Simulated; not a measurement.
# HfC/BP/TaC: conductance against the thickness of the layer, part 2 of 7

How fast does the current through HfC/BP/TaC fall with each added layer? The lower electrode is HfC rock salt(111), the upper one TaC rock salt(111); the barrier is BP zinc blende(111) (whole bilayers). In the first transport cell, after relaxation, the nearest pair of electrode and barrier is C–P at 2.42 Å, at a slant, at the lower face and C–B at 2.90 Å, at a slant, too long for a bond, at the upper one. A gap without bonds adds to the barrier. All share a net of side 3.217 Å, which strains the lower electrode by -2.2 %, the upper one by +1.6 % and the barrier by +0.0 %, against typed lattice constants near PBE's. The first steps treat the bulk electrodes alone.

PBE DFT, plane waves, PAW files (the session's first sound run).

So far: The starting structure; The strained electrode, electrode HfC rock salt(111).

The structure was built from a prototype and need not be the compound's stable phase.

## (3) Layer spacing of the electrode, electrode TaC rock salt(111)

System of this step: TaC. It takes space group R-3m (No. 166, trigonal). The conventional cell has a = 3.217 Å, b = 3.217 Å, c = 7.675 Å, α = 90.00°, β = 90.00°, γ = 120.00°. Ta has 6 C at 2.26 Å nearest. Nearest to C lie 6 Ta at 2.26 Å. Farther neighbours are not listed.

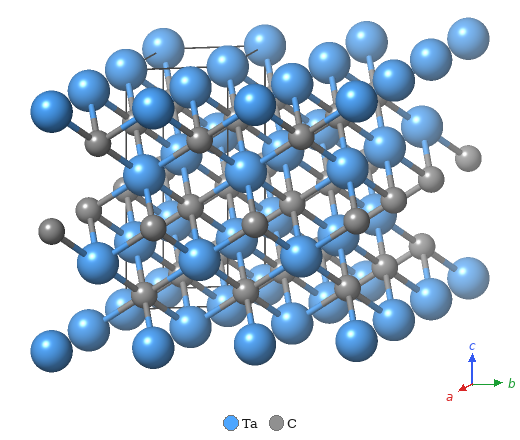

The cell of this step (tantalum blue, carbon grey). Bonds to atoms that aren't drawn are left out. 3×3×1 cells are drawn. Some periodic images of atoms are drawn too.

The electrode is held to the junction's net and relaxed along the normal; its spacing is used for the ideal lead layers.

Input file input.yaml:

```yaml
crystal:
  lattice:
    - [3.217, 0.0, 0.0]
    - [-1.6085, 2.786003724, 0.0]
    - [0.0, 0.0, 7.6752929987]
  atoms:
    - { symbol: Ta, position: [0.0, 0.0, 0.0] }
    - { symbol: C, position: [0.3333333333, 0.6666666667, 0.1666666667] }
    - { symbol: Ta, position: [0.6666666667, 0.3333333333, 0.3333333333] }
    - { symbol: C, position: [0.0, 0.0, 0.5] }
    - { symbol: Ta, position: [0.3333333333, 0.6666666667, 0.6666666667] }
    - { symbol: C, position: [0.6666666667, 0.3333333333, 0.8333333333] }
kpoints:
  mp_grid: { grid: [12, 12, 4] }
scf:
  occupations: { method: fermi_dirac, width: 0.1 }
  max_iter: 150
hamiltonian:
  xc: pbe
relax:
  f_tol: 0.01
  max_steps: 40
  cell: { fix: [a, b, angles] }
```

The run is started by

```console
dft run input.yaml --threads 4 --pin off --max-ram 10240MiB --backend cpu --events-out ev --progress --plain --runs-dir out
```

Numbers of over 12 decimals in the logs are rounded to 6 here.

What it wrote:

```text
[...]
Crystal: 6 atoms, lattice volume = 68.790 Å³
Basis set: ecut = 420 eV, 1369 PW (Γ), exchange–correlation on 48×48×108 points (8 copies of the dense FFT grid, shifted against one another)
Bands: 32, of which v1, the nominal top of the filled ones, is band 26 counted from 1 (25 counted from 0)
Symmetry: 36 space group operations
[...]
k-points: 69 of 576
[...]
SCF iter   1: F=—  HF=-30553.125398 eV  |F-HF|=—  |Δ(HF+E_count)|=         —  Δρ=2.26e-3  dr2=3.47e-3  ethr=1.77e-3  ⟨swp⟩=5.2  Hψ=8998  notcnv=0
[...]
SCF iter   6: F=-30553.124965 eV  HF=-30553.124965 eV  |F-HF|=4.83e-9  |Δ(HF+E_count)|=   2.08e-9  Δρ=4.24e-6  dr2=8.43e-9  ethr=1.96e-10  ⟨swp⟩=3.9  Hψ=6385  notcnv=0
SCF 1 converged in 6 iterations: F = -30553.124965 eV  dr2 = 8.43e-9
[...]
relax step   1: F+E_penalty+E_count = -30553.12496487 eV  Δ(F+E_penalty+E_count) = +0.000e0 eV  max|allowed force component| = 2.330e-26 eV/Å  Δτ_max = 0.0000 Å  P = -6.965 GPa  Ω = 68.790 Å³  fix = [a, b, alpha, beta, gamma]  reactions: a -10.019, b -10.019 GPa  (6 SCF iters, dr2 threshold 1.00e-7 eV, accepted)
Crystal: 6 atoms, lattice volume = 68.542 Å³
[...]
SCF iter   4: F=-30553.125219 eV  HF=-30553.125219 eV  |F-HF|=2.40e-9  |Δ(HF+E_count)|=   8.66e-7  Δρ=1.09e-5  dr2=6.01e-8  ethr=1.18e-9  ⟨swp⟩=4.9  Hψ=8010  notcnv=0
SCF 2 converged in 4 iterations: F = -30553.125219 eV  dr2 = 6.01e-8
relax step   2: F+E_penalty+E_count = -30553.12521855 eV  Δ(F+E_penalty+E_count) = -2.537e-4 eV  max|allowed force component| = 1.288e-26 eV/Å  Δτ_max = 0.0000 Å  P = -5.875 GPa  Ω = 68.542 Å³  energy of the carried Pulay correction = +4.432e-4 eV  fix = [a, b, alpha, beta, gamma]  (4 SCF iters, dr2 threshold 6.00e-7 eV, rejected (line search))
Crystal: 6 atoms, lattice volume = 68.682 Å³
[...]
SCF iter   6: F=-30553.125450 eV  HF=-30553.125450 eV  |F-HF|=1.46e-11  |Δ(HF+E_count)|=  2.55e-11  Δρ=2.15e-7  dr2=2.61e-11  ethr=1.00e-12  ⟨swp⟩=5.0  Hψ=7743  notcnv=0
SCF 3 converged in 6 iterations: F = -30553.125450 eV  dr2 = 2.61e-11
relax step   3: F+E_penalty+E_count = -30553.12544960 eV  Δ(F+E_penalty+E_count) = -4.847e-4 eV  max|allowed force component| = 3.490e-28 eV/Å  Δτ_max = 0.0000 Å  P = -6.492 GPa  Ω = 68.682 Å³  energy of the carried Pulay correction = +1.933e-4 eV  fix = [a, b, alpha, beta, gamma]  reactions: a -9.736, b -9.736 GPa  (6 SCF iters, accepted)
[...]
SCF iter   3: F=-30553.125251 eV  HF=-30553.125251 eV  |F-HF|=4.73e-11  |Δ(HF+E_count)|=   4.79e-9  Δρ=5.73e-7  dr2=4.21e-11  ethr=1.00e-12  ⟨swp⟩=3.0  Hψ=9068  notcnv=0
SCF 4 converged in 3 iterations: F = -30553.125251 eV  dr2 = 4.21e-11
relax step   4: F+E_penalty+E_count = -30553.12525068 eV  Δ(F+E_penalty+E_count) = +1.989e-4 eV  max|allowed force component| = 8.257e-28 eV/Å  Δτ_max = 0.0000 Å  P = -6.495 GPa  Ω = 68.682 Å³  fix = [a, b, alpha, beta, gamma]  reactions: a -9.738, b -9.738 GPa  stress off target by 9.92e-3 GPa on what of the cell is left free  SCF on the basis re-selected at this cell (its energy is not comparable with the rows above)  (3 SCF iters)
[...]
SCF converged after 3 iterations
Free energy (F): -30553.125251 eV
[...]
Internal energy: -30553.065374 eV  (E = F + TS)
E sigma→0 (E₀):  -30553.095312 eV
Entropy (-TS):   -0.059876 eV (-9.979 meV/atom)
Fermi energy:    19.275788 eV
[...]
--- Stress (GPa, compression-positive) ---
       -9.737735       0.000000       0.000000
        0.000000      -9.737735      -0.000000
        0.000000      -0.000000      -0.009920
  P = ⅓ Tr σ = -6.4951 GPa (-64.951 kbar)
--- Relaxed structure (3 steps of the walk, 2 accepted, 1 SCFs on fresh bases) ---
[...]
cell:  # Å, volume = 68.6821 Å³
    - [3.217000, 0, 0]
    - [-1.608500, 2.786004, 0]
    - [0, 0, 7.663210]
  atoms:
    - { symbol: Ta, position: [0, 0, 0] }
    - { symbol: C, position: [0.333333, 0.666667, 0.166667] }
    - { symbol: Ta, position: [0.666667, 0.333333, 0.333333] }
    - { symbol: C, position: [0, 0, 0.500000] }
    - { symbol: Ta, position: [0.333333, 0.666667, 0.666667] }
    - { symbol: C, position: [0.666667, 0.333333, 0.833333] }
```

Run time: 3.4 s. Hardware: 4 threads of Intel Xeon 6975P-C (Granite Rapids), shared host; peak memory 0.53 GiB; 12 s of CPU time.

Relaxation path:

| step | energy less that of the first step (eV) | largest force component (eV/Å) | pressure (GPa) | volume (Å³) |
| --- | --- | --- | --- | --- |
| 1 | 0.0000 | 0.0000 | -6.97 | 68.79 |
| 2 | -0.0003 | 0.0000 | -5.88 | 68.54 |
| 3 | -0.0005 | 0.0000 | -6.49 | 68.68 |
| 4* | -0.0003 | 0.0000 | -6.50 | 68.68 |

Relaxation steps marked * repeat the geometry before them on a plane-wave basis chosen anew for their cell, so energy and pressure can jump there. Relaxation step 2 was tried and not accepted.

The run keeps the 36 symmetry operations that it works with, so distortions that break them were not tested.

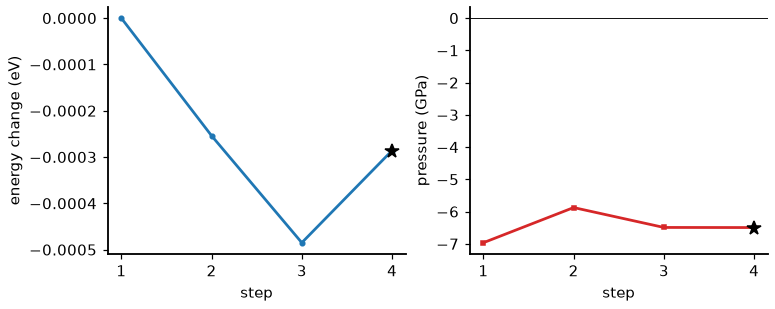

Energy and pressure along the relaxation. Stars mark steps on a basis chosen anew.

```csv
"conventional cell, symmetrised",before,after,change
a (Å),3.217,3.217,+0.0 %
b (Å),3.217,3.217,+0.0 %
c (Å),7.675,7.663,-0.2 %
volume (Å³/atom),11.47,11.45,-0.2 %
```

Final coordinates:

```xyz
6
Lattice="3.2170 0.0000 0.0000 -1.6085 2.7860 0.0000 0.0000 0.0000 7.6632" Properties=species:S:1:pos:R:3 pbc="T T T"
Ta    0.0000    0.0000    0.0000
C     0.0000    1.8573    1.2772
Ta    1.6085    0.9287    2.5544
C     0.0000    0.0000    3.8316
Ta    0.0000    1.8573    5.1088
C     1.6085    0.9287    6.3860
```

Numbers from this step:

- free energy: -30553.1253 eV
- Fermi energy: 19.28 eV
- pressure: -6.495 GPa

The cell shrank by 0.2 % in volume.

(Continued in part 3 of 7.)

[Logs are printed without paths, hosts, clocks, repeated set-up lines and the standing remarks that a program may print on its own settings, such as how far it seeks lower states.]

[Hosts, paths, dates, database ids (printed as entryN), source tags and the programs' standing remarks are cut or masked in the printed files.]
